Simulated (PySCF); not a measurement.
## Electronic structure of C$_{5}$H$_{14}$OSi$_{3}$ in real space

```xyz
23

C     3.6419    1.2178    0.8780
C     3.2500    0.5863   -0.0681
Si    2.5792   -0.4210   -1.4747
Si    1.0427   -1.9702   -0.7299
O    -0.3550   -1.2135   -0.3991
Si   -1.3291    0.0186    0.0474
C    -2.1738    0.6565   -1.5343
C    -2.5849   -0.6983    1.2832
C    -0.2682    1.3768    0.8531
H     3.9924    1.7772    1.6983
H     3.7575   -1.0364   -2.1104
H     2.0657    0.5825   -2.4285
H     0.6544   -2.9806   -1.7228
H     1.4273   -2.6562    0.5107
H    -2.8649    1.4639   -1.3143
H    -2.7343   -0.1322   -2.0274
H    -1.4439    1.0322   -2.2454
H    -2.0841   -1.1034    2.1574
H    -3.1644   -1.5012    0.8376
H    -3.2809    0.0616    1.6239
H    -0.8764    2.2027    1.2071
H     0.4611    1.7786    0.1554
H     0.2830    0.9853    1.7031
```

Geometry: GFN2-xTB.

These are results of PBE0/pcSseg-1, SCF density, gas phase, non-relativistic (PySCF 2.14.0), not measurements.

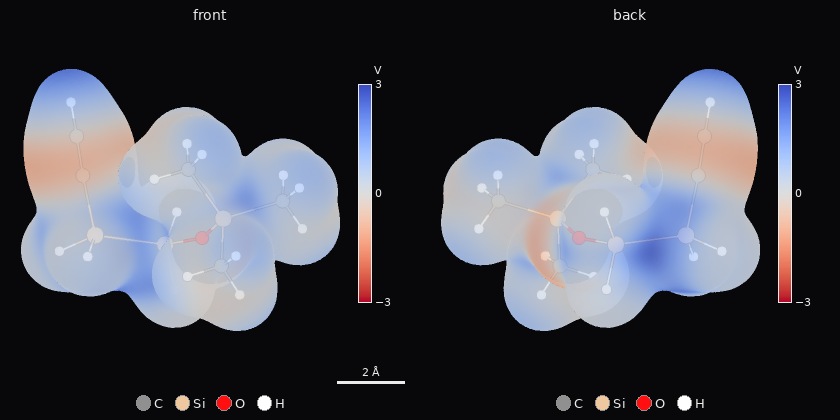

Figure 1. The electrostatic potential painted on the density surface at 0.004 e/bohr³, seen from the front and from behind; red is negative and blue positive.

> Which sites attract a positive test charge, and which a negative one?

A positive charge is drawn to the negative regions and a negative charge to the positive ones. The most negative region (about −0.9 V) lies over C1, C2 and O5, the most positive (about +2.2 V) over Si4 and H10.

> What dipole moment does the calculation give?

Its dipole moment is 0.69 D.

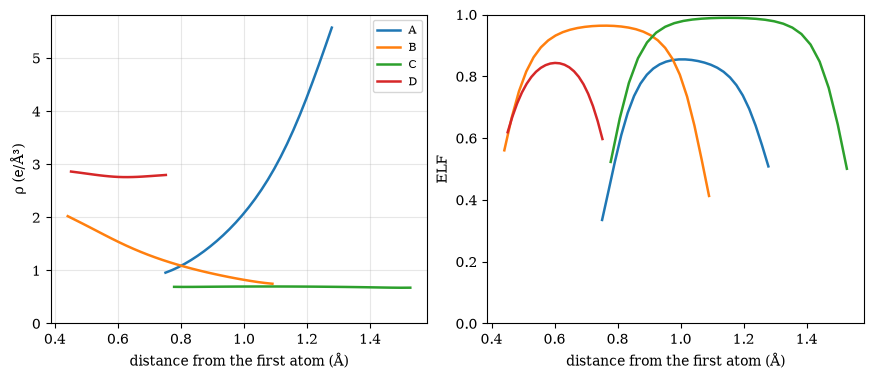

Figure 2. Total electron density and electron localisation function along straight lines between neighbouring atoms. The curves leave out the atomic cores.

> Which curve belongs to which contact (C–C, C–Si, Si–O and Si–Si)? The first atom named is at distance zero.

Curve A: Si–O (1.62 Å): ρ at the midpoint is about 1.1 e/Å³; the ELF peaks at about 0.85 between the atoms, as expected for a polar covalent bond. Curve B: C–Si (1.86 Å): ρ at the midpoint is about 0.9 e/Å³; the ELF peaks at about 0.95 between the atoms, as expected for a covalent bond. Curve C: Si–Si (2.31 Å): ρ at the midpoint is about 0.7 e/Å³; the ELF peaks at about 1 between the atoms, as expected for a covalent bond. Curve D: C–C (1.20 Å): ρ at the midpoint is about 2.8 e/Å³; the ELF peaks at about 0.85 between the atoms: a short, multiple covalent bond.

The PBE0/pcSseg-1 NMR shielding run behind this (23 atoms in its input) took 2.3 min of wall time on one thread of Arm Neoverse N1, with a peak memory of 1.1 GiB. The host was shared, so the time is rough.
